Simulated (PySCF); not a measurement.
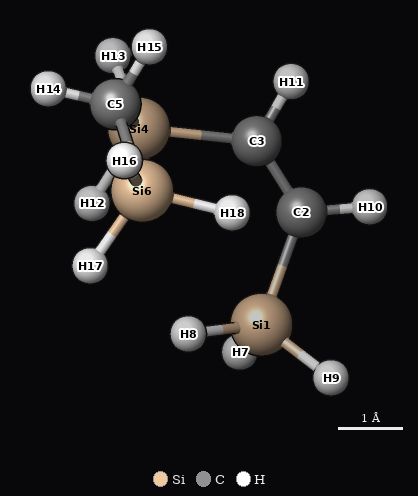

Fig. 1: The input geometry (ball-and-stick view, seen at an oblique angle; atoms are numbered from 1 in the order of the input). Bond lengths as drawn: C–C 1.33 Å, C–H 1.09 Å, C–Si 1.88 to 1.90 Å and H–Si 1.46 to 1.47 Å.

Run report: C₃H₁₂Si₃, NMR shielding calculation

C₃H₁₂Si₃, computed with GIAO BHandHLYP/6-31++G** NMR shielding, non-relativistic, gas phase (PySCF 2.14.0).

The geometry comes from this level: GFN2-xTB. Figures and captions count atoms from 1; the log counts them from 0 in places.

## Input file
```
{"job": {"kind": "nmr", "xc": "BHandHLYP", "basis": "6-31++G**", "pop": true}, "charge": 0, "multiplicity": 1}
Si    -2.259974    -1.148562     0.482215
C     -1.961616     0.338769    -0.630691
C     -1.004815     1.259211    -0.531900
Si     0.380506     1.371936     0.737102
C      1.986294     0.699394    -0.035521
Si     1.985692    -1.142516    -0.494956
H     -3.127957    -0.749303     1.596893
H     -1.013494    -1.715662     0.994557
H     -2.960404    -2.161445    -0.317347
H     -2.677816     0.442001    -1.443752
H     -0.996178     2.057331    -1.272334
H      0.060034     0.657330     1.976502
H      0.563364     2.800388     1.053983
H      2.807150     0.889972     0.656546
H      2.211754     1.280092    -0.931242
H      3.263748    -1.481704    -1.134593
H      1.839606    -1.959638     0.712066
H      0.895343    -1.431279    -1.429186
```

The first line tells a small driver script what to run in PySCF; the rest is the geometry in Å.

Launch command:
```bash
OMP_NUM_THREADS=1 python <driver script> task.json out
```

## Output
```
coarse grid: 15576 points
cycle   1  E = -989.8838017595  dE =  1.350e-01  |g| = 3.368e-01  |ddm| = 5.511e+00
cycle   2  E = -989.9042198303  dE = -2.042e-02  |g| = 2.330e-01  |ddm| = 2.109e+00
cycle   3  E = -989.9192205422  dE = -1.500e-02  |g| = 4.657e-02  |ddm| = 6.098e-01
cycle   4  E = -989.9198725724  dE = -6.520e-04  |g| = 1.026e-02  |ddm| = 2.139e-01
cycle   5  E = -989.9199009850  dE = -2.841e-05  |g| = 3.402e-03  |ddm| = 3.877e-02
cycle   6  E = -989.9199040922  dE = -3.107e-06  |g| = 8.081e-04  |ddm| = 1.161e-02
final grid: 133872 points
cycle   7  E = -989.8690668965  dE = -7.873e-06  |g| = 2.198e-03  |ddm| = 6.416e-02
cycle   8  E = -989.8690671289  dE = -2.323e-07  |g| = 2.157e-03  |ddm| = 1.184e-02
cycle   9  E = -989.8690683894  dE = -1.261e-06  |g| = 2.058e-04  |ddm| = 4.307e-03
cycle  10  E = -989.8690683994  dE = -9.931e-09  |g| = 1.069e-04  |ddm| = 7.118e-04
cycle  11  E = -989.8690684025  dE = -3.178e-09  |g| = 2.252e-05  |ddm| = 3.993e-04
cycle  12  E = -989.8690684027  dE = -1.737e-10  |g| = 4.906e-06  |ddm| = 1.132e-04
```

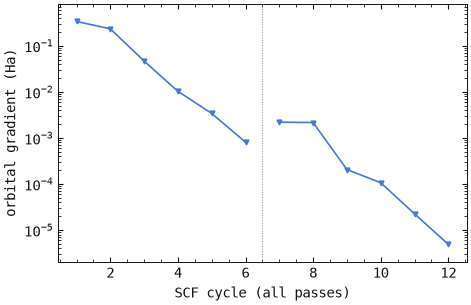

Fig. 2: Convergence of the self-consistent field: orbital gradient against the SCF cycle. The dotted line marks the change from a coarse to the final integration grid. The first 6 cycles use a coarse grid, the final grid takes over at cycle 7, and the field converges after 12 cycles in all.

```
converged SCF energy = -989.8690684027

GIAO shielding tensors (ppm)
atom      isotropic    diamagn.    paramagn.     s11        s22        s33       span
  0 Si     484.111     874.467    -390.357    459.491    484.861    507.980     48.489
  1 C       57.238     274.159    -216.920    -55.741     41.907    185.549    241.290
  2 C       53.162     275.129    -221.967    -62.034     38.016    183.504    245.539
  3 Si     455.782     871.813    -416.030    440.118    450.760    476.468     36.350
  4 C      207.299     268.305     -61.006    199.528    206.891    215.478     15.950
  5 Si     474.415     876.685    -402.270    452.897    466.948    503.400     50.504
  6 H       27.887      28.375      -0.488     24.906     25.929     32.825      7.918
  7 H       27.882      29.674      -1.792     24.115     28.043     31.489      7.374
  8 H       28.041      27.584       0.456     25.340     25.705     33.076      7.736
  9 H       24.748      31.969      -7.221     23.124     23.968     27.152      4.028
 10 H       24.718      34.183      -9.464     22.343     24.710     27.101      4.758
 11 H       27.601      30.390      -2.789     24.747     26.596     31.459      6.712
 12 H       27.545      27.009       0.537     24.171     25.391     33.074      8.903
 13 H       32.229      33.819      -1.590     26.927     29.029     40.732     13.805
 14 H       32.231      35.771      -3.540     27.370     29.273     40.050     12.680
 15 H       28.077      28.141      -0.064     24.381     25.819     34.032      9.651
 16 H       28.150      29.840      -1.690     25.039     26.481     32.930      7.891
 17 H       28.284      31.246      -2.962     24.587     28.055     32.211      7.624
```

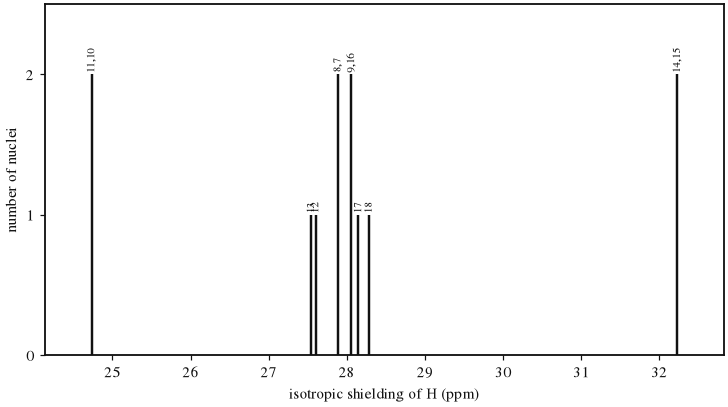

Fig. 3: Isotropic shieldings of the hydrogen nuclei in this fixed geometry, labelled by atom number; shielding grows to the right, so chemical shift grows to the left. The least shielded is H11 (24.7 ppm), the most shielded H15 (32.2 ppm).

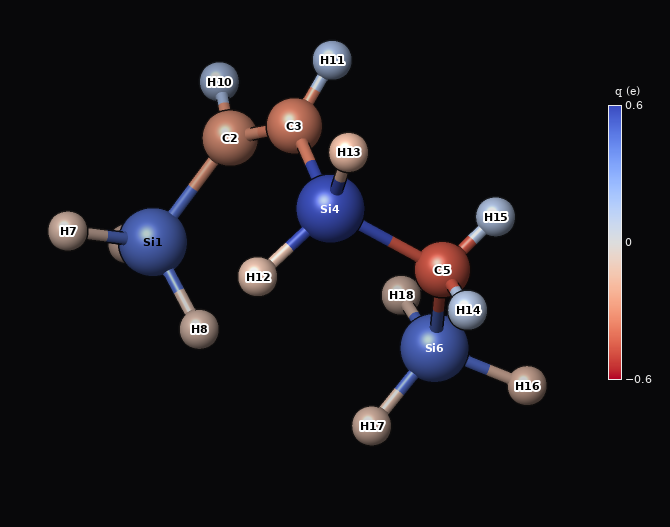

Fig. 4: ESP-fitted charges, as the colour of each atom (ball-and-stick view, seen at a tilt; atoms are numbered from 1 in the order of the input). By element: Si +0.46 to +0.58, C −0.46 to −0.27 and H −0.16 to +0.15 e.

## Key numbers

- outcome: converged
- total energy: −989.869068 hartree
- HOMO: −8.74 eV
- LUMO: −0.02 eV
- dipole moment: 0.81 D
- isotropic shielding, Si: 455.8 to 484.1 ppm
- isotropic shielding, C: 53.2 to 207.3 ppm
- isotropic shielding, H: 24.7 to 32.2 ppm
- hardware: 1 CPU thread, shared host
- wall time: 31 s
- peak memory: 0.86 GiB

Settings chosen away from the usual ones: BHandHLYP/6-31++G**.

Hardware: one thread of Arm Neoverse V1. The machine was shared with other jobs.
